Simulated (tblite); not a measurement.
**GFN2-xTB run of C3H5FGe (SMILES C#[C][GeH2][CH2]F)**

Aim: the energy change on altering one bond length of C3H5FGe at GFN2-xTB, from 2 runs. 

The calculation is run with tblite 0.8.0.

16 further runs of the same task are left out: 16 set aside as unsound or not needed.

## Step 1: The system as given

C3H5FGe has 10 atoms, charge 0, and is taken as a singlet. SMILES: `C#[C][GeH2][CH2]F`. Geometry: optimised at GFN2-xTB. This is one conformer, not always the lowest.

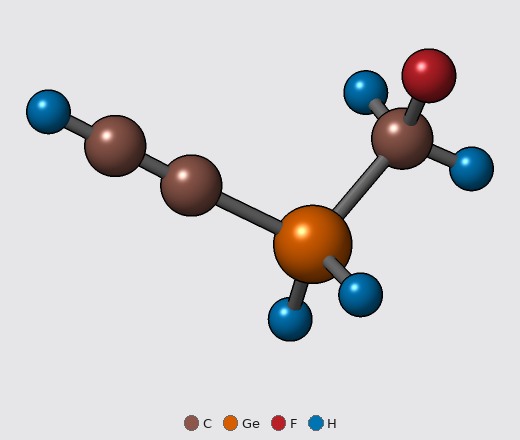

Viewed from a chosen angle; carbon brown, germanium orange, fluorine red, hydrogen blue.

## Step 2: The harmonic vibrations at GFN2-xTB

File start.xyz:

```xyz
10

C     -2.418583    -0.715123     0.864833
C     -1.229003    -0.651874     0.696750
Ge     0.637680    -0.505643     0.410200
C      0.980310     0.865372    -0.988049
F      0.600175     2.097061    -0.502034
H     -3.459069    -0.776762     1.015770
H      1.288773    -0.106736     1.697658
H      1.159826    -1.837102    -0.046169
H      2.038762     0.941393    -1.250479
H      0.401119     0.689403    -1.898480
```

File xtb_job.py:

```python
# GFN2-xTB harmonic vibrations
import json
import numpy as np
from tblite.interface import Calculator
from tblite.interface import symbols_to_numbers
from ase.data import atomic_masses

symbols = list(map(str, np.loadtxt("start.xyz", skiprows=2, usecols=0, dtype=str, ndmin=1)))
numbers = np.array(symbols_to_numbers(symbols))
positions = np.loadtxt("start.xyz", skiprows=2, usecols=(1, 2, 3), ndmin=2) / 0.529177210903

xtb = Calculator("GFN2-xTB", numbers, positions, charge=0, uhf=0)
xtb.set("verbosity", 0)
xtb.set("accuracy", 0.01)
sp = xtb.singlepoint()
h = 0.005  # bohr
n = positions.size
H, D = np.zeros((n, n)), np.zeros((n, 3))
for a in range(n):
    g, d = [], []
    for sign in (1, -1):
        x = positions.ravel().copy()
        x[a] += sign * h
        xtb.update(x.reshape(-1, 3))
        y = xtb.singlepoint()
        g.append(y.get('gradient').ravel())
        d.append(y.get('dipole'))
    H[a], D[a] = (g[0] - g[1]) / (2 * h), (d[0] - d[1]) / (2 * h)
mass = np.repeat(atomic_masses[numbers], 3)
H = (H + H.T) / 2 / np.sqrt(np.outer(mass, mass))
# project out translations and rotations
com = positions - atomic_masses[numbers] @ positions / atomic_masses[numbers].sum()
T = [np.tile(v, len(numbers)) for v in np.eye(3)] + [np.cross(com, v).ravel() for v in np.eye(3)]
U, sv, _ = np.linalg.svd((np.array(T) * np.sqrt(mass)).T)
Q = U[:, (sv > 1e-3 * sv.max()).sum():]
w, V = np.linalg.eigh(Q.T @ H @ Q)
freq = np.sign(w) * np.sqrt(np.abs(w)) * 5140.487
inten = (((Q @ V).T / np.sqrt(mass)) @ D) ** 2
inten = inten.sum(axis=1) * 974.88
print(f"E = {sp.get('energy'):.8f} Eh, max gradient {np.abs(sp.get('gradient')).max():.2e} Eh/bohr")
print("mode   frequency/cm^-1   IR/(km/mol)")
for i, (v, s) in enumerate(zip(freq, inten), 1):
    print(f"{i:4d} {v:14.2f} {s:14.3f}")
zpe = freq[freq > 0].sum() / 2 / 219474.63
print(f"imaginary modes: {(freq < -10).sum()}, zero-point energy {zpe:.6f} Eh = {zpe * 27.211386:.4f} eV")
out = {k: np.asarray(sp.get(k)).tolist() for k in ("energy", "gradient", "charges", "dipole", "orbital-energies", "orbital-occupations")}
out.update(symbols=symbols, positions=(positions * 0.529177210903).tolist(), frequencies=freq.tolist(), intensities=inten.tolist(), zpe=zpe)
json.dump(out, open("results.json", "w"))
```

Started as:

```
$ python xtb_job.py
```

The log of the run:

```text
E = -15.53034689 Eh, max gradient 2.53e-05 Eh/bohr
mode   frequency/cm^-1   IR/(km/mol)
   1          49.50          4.138
   2         104.53          1.966
   3         198.30          2.383
   4         208.96          2.422
   5         275.74         20.416
   6         430.69         78.350
   7         518.76         34.114
   8         568.12         23.008
   9         620.21         36.211
  10         653.44         72.601
  11         683.28         84.092
  12         688.02         74.042
  13         758.75        138.889
  14         807.69        168.285
  15        1015.41         58.331
  16        1186.38         21.786
  17        1245.43          9.475
  18        1420.81          0.645
  19        1982.48        262.992
  20        2044.29        444.659
  21        2183.52         20.095
  22        2936.23         35.411
  23        2941.23         22.783
  24        3345.33          0.343
imaginary modes: 0, zero-point energy 0.061208 Eh = 1.6655 eV
```

Run time: 0.71 s. Hardware: 1 thread of Intel Xeon at 2.50GHz (Skylake/Cascade Lake), shared host.

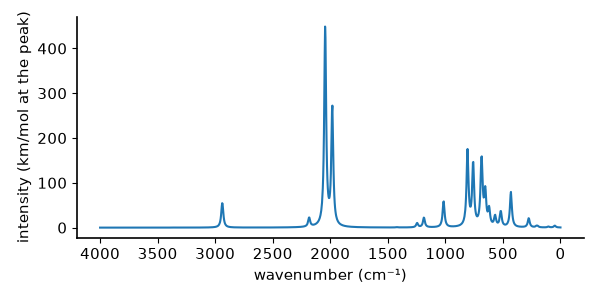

Harmonic infrared spectrum, unscaled, lines broadened by 10 cm⁻¹.

## Step 3: The distorted shape: energy and gradient at GFN2-xTB

File start.xyz:

```xyz
10

C     -2.512848    -0.766361     0.672573
C     -1.322938    -0.715061     0.502573
Ge     0.543482    -0.571881     0.214583
C      0.880432     0.802969    -1.179677
F      0.470302     2.026749    -0.696617
H     -3.553728    -0.817151     0.824273
H      1.292770    -0.113350     1.694850
H      1.066332    -1.902071    -0.244417
H      1.940382     0.899949    -1.428357
H      0.316162     0.617899    -2.097567
```

File calc.py:

```python
# GFN2-xTB energy and gradient with ASE
import json
import numpy as np
from ase.io import read
from tblite.ase import TBLite
from ase.units import Debye

system = read("start.xyz")
start = system.get_positions()

system.calc = TBLite(method="GFN2-xTB", accuracy=0.1, spin_polarization=1.0, verbosity=0)
print(f"Energy: {system.get_potential_energy():.6f} eV")
print(f"Dipole: {np.linalg.norm(system.get_dipole_moment()) / Debye:.4f} D")
for a, q in zip(system, system.get_charges()):
    print(f"{a.symbol}{a.index + 1} {q:+.4f}")
print("Forces (eV/angstrom):")
for a, F in zip(system, system.get_forces()):
    print(f"{a.symbol:<2} {F[0]:11.6f} {F[1]:11.6f} {F[2]:11.6f}")
json.dump(dict(energy=system.get_potential_energy(), forces=system.get_forces().tolist(), dipole=system.get_dipole_moment().tolist(), charges=system.get_charges().tolist(),
               symbols=system.get_chemical_symbols(), start=start.tolist(), final=system.positions.tolist()), open("results.json", "w"))
```

Started as:

```
$ python calc.py
```

The log of the run:

```text
Energy: -422.360298 eV
Dipole: 2.2556 D
C1 -0.0694
C2 -0.0496
Ge3 +0.1530
C4 +0.0599
F5 -0.2436
H6 +0.0905
H7 -0.0365
H8 -0.0028
H9 +0.0481
H10 +0.0503
Forces (eV/angstrom):
C    -0.010363    0.005365    0.013131
C    -0.018205    0.014740    0.052413
Ge    0.687258    0.481770    1.405875
C     0.048295    0.130898    0.037501
F     0.007450   -0.022095   -0.040559
H    -0.011938   -0.008421   -0.010095
H    -0.751572   -0.484009   -1.492603
H     0.068924   -0.091655    0.026833
H     0.003353    0.001576   -0.000222
H    -0.023202   -0.028169    0.007725
```

It took 1.3 s on 1 thread of Intel Xeon at 2.50GHz (Skylake/Cascade Lake), shared host.

## Step 4: Outcome

Level: GFN2-xTB.

| quantity | value |
| --- | --- |
| first shape: total energy | -15.53035 Eh |
| first shape: dipole moment | 1.87 D |
| first shape: HOMO energy | -11.38 eV |
| first shape: LUMO energy | -5.51 eV |
| first shape: HOMO–LUMO gap | 5.87 eV |
| first shape: largest force on an atom | 0.001 eV/Å |
| first shape: lowest harmonic wavenumber | 50 cm⁻¹ |
| first shape: highest harmonic wavenumber | 3345 cm⁻¹ |
| first shape: zero-point energy | 160.7 kJ/mol |
| distorted shape: total energy | -15.52145 Eh |
| distorted shape: dipole moment | 2.26 D |
| distorted shape: largest force on an atom | 1.740 eV/Å |
| energy change with the Ge3–H7 bond stretched from 1.497 to 1.721 Å | 0.242 eV |

In words: With the Ge3–H7 bond stretched from 1.497 to 1.721 Å the energy rises by 0.24 eV (23.3 kJ/mol). All 24 modes (first shape) are real, so the shape is a minimum at this level.
